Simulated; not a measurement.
## Electronic structure of C3H9O3Pr (Pr(OMe)3) (triplet) in real space

```yaml
atoms:
  - { symbol: Pr, position_ang: [0.4618, -0.5861, -1.0660] }
  - { symbol: O, position_ang: [2.1261, -0.0171, 0.0796] }
  - { symbol: C, position_ang: [3.0492, 0.3919, 1.0301] }
  - { symbol: H, position_ang: [3.7774, 1.1171, 0.6119] }
  - { symbol: H, position_ang: [3.6367, -0.4594, 1.4319] }
  - { symbol: H, position_ang: [2.5643, 0.8864, 1.8961] }
  - { symbol: O, position_ang: [-0.6976, 1.0459, -1.6942] }
  - { symbol: C, position_ang: [-1.5750, 2.1080, -1.8512] }
  - { symbol: H, position_ang: [-1.7376, 2.3516, -2.9215] }
  - { symbol: H, position_ang: [-1.2000, 3.0318, -1.3650] }
  - { symbol: H, position_ang: [-2.5721, 1.8930, -1.4150] }
  - { symbol: O, position_ang: [-0.7500, -1.8370, 0.0975] }
  - { symbol: C, position_ang: [-1.5835, -2.3628, 1.0737] }
  - { symbol: H, position_ang: [-1.0552, -3.0942, 1.7189] }
  - { symbol: H, position_ang: [-2.4524, -2.8914, 0.6309] }
  - { symbol: H, position_ang: [-1.9921, -1.5778, 1.7424] }
```

Geometry: r2SCAN-D4/def2-SVP.

All numbers below come from UKS PBE0-D4/def2-TZVP.

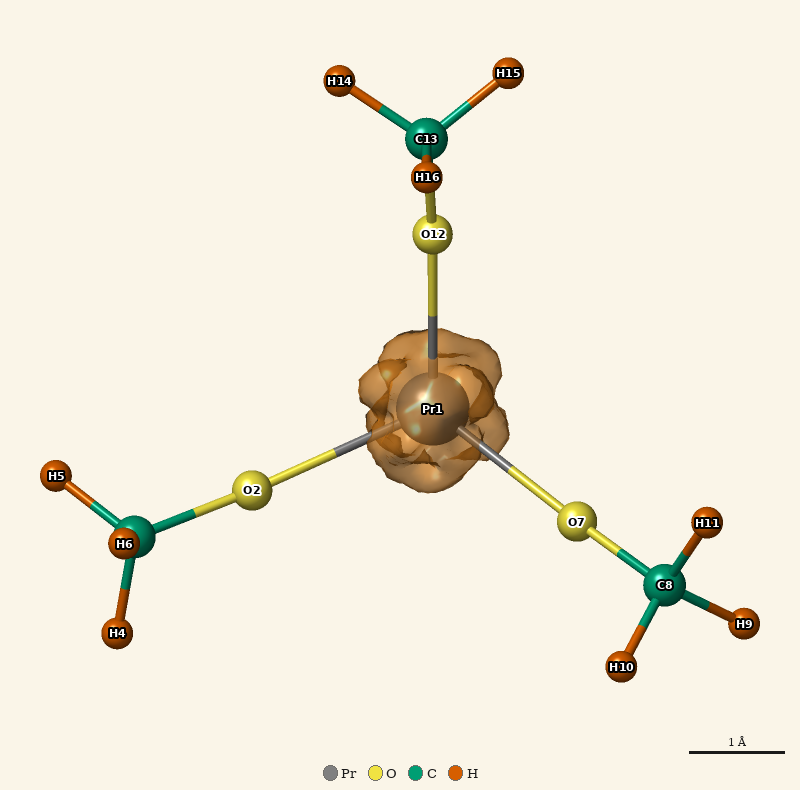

Figure 1. Isosurface of the spin density at +0.2 e/Å³ (orange), seen at a tilt.

### Describe the spin distribution.

The unpaired spin (2 electrons) lies mostly on Pr1 (about 2.0), in electrons by Hirshfeld's partition.

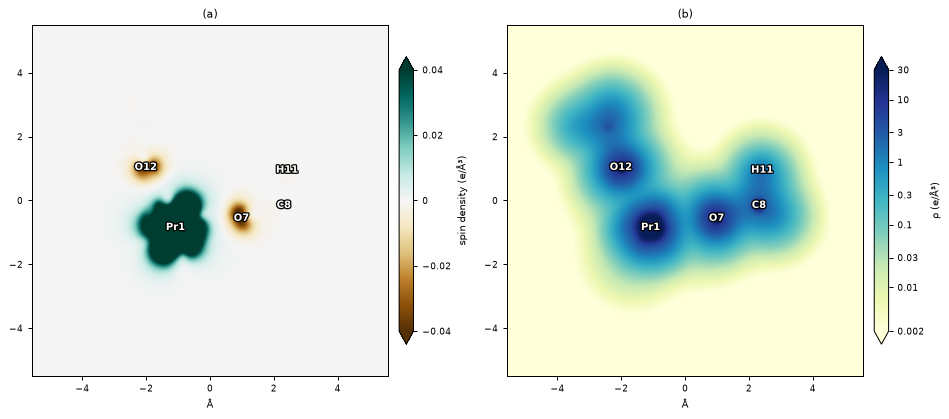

Figure 2. (a) spin density; (b) electron density on the plane of atoms O7, Pr1 and O12.

### What does the map show?

- Atoms in the plane: Pr, O, C and H.
- C–O (1.39 Å): ρ is about 2.2 e/Å³ halfway, with its minimum of 1.8 e/Å³ about 0.5 Å from C.
- Pr–O (2.09 Å): ρ at the midpoint is about 0.79 e/Å³.
- C–H (1.11 Å): the density is about 2 e/Å³ at the midpoint.

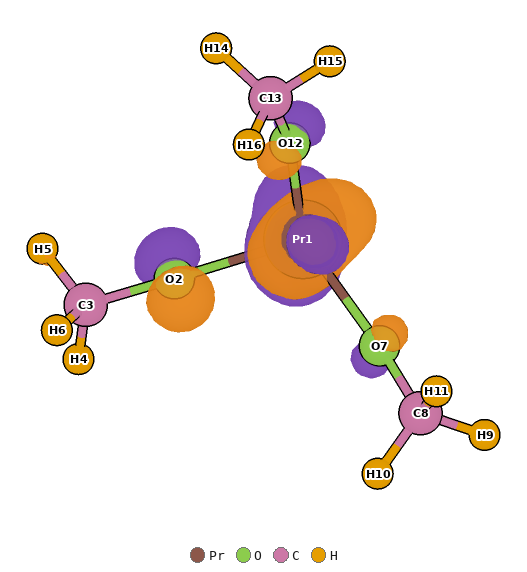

Figure 3. The HOMO−1 (α) at ±0.15 Å⁻³ᐟ² (orange and purple are the two phases), seen at a tilt.

### Where does this orbital lie, and at what energy?

By Hirshfeld shares it lies mainly on Pr1 (about 80 %) and O2 (about 10 %). Its energy is −6.61 eV.

Run time: the PBE0-D4/def2-TZVP single point behind this (16 atoms in its input) needed 3.4 min on 4 threads of Intel Xeon at 2.7 GHz. Command: `dft run in.yaml --threads 4 --pin off --events-out ev --progress --plain --max-ram 6963MiB`. The host was shared with other jobs. The program was a development build.
